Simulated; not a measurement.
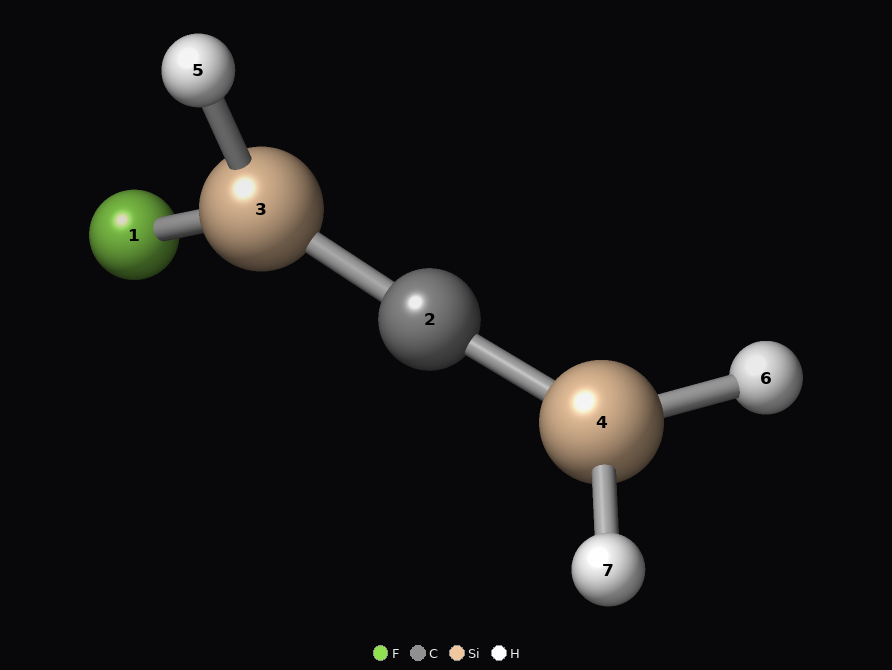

The atoms are numbered. Computed geometry: PBE0-D4/def2-TZVP optimisation. No frequency run is at hand to confirm it as a minimum.

How are the neighbours of atom 2 arranged?

C2 has 2 neighbours (Si3 at 1.66, Si4 at 1.67 Å); the arrangement is linear.

What is the geometry at Si4?

Si4 has 3 neighbours (C2 at 1.67, H6 at 1.48, H7 at 1.48 Å); the arrangement is trigonal planar.

What is the geometry at Si3?

Si3 has 3 neighbours (F1 at 1.59, C2 at 1.66, H5 at 1.47 Å); the arrangement is trigonal planar.

The PBE0-D4/def2-TZVP run behind this (7 atoms in its input) took 31 s of wall time on 2 threads of Arm Neoverse V1. The host was shared with other jobs. The program was a development build.
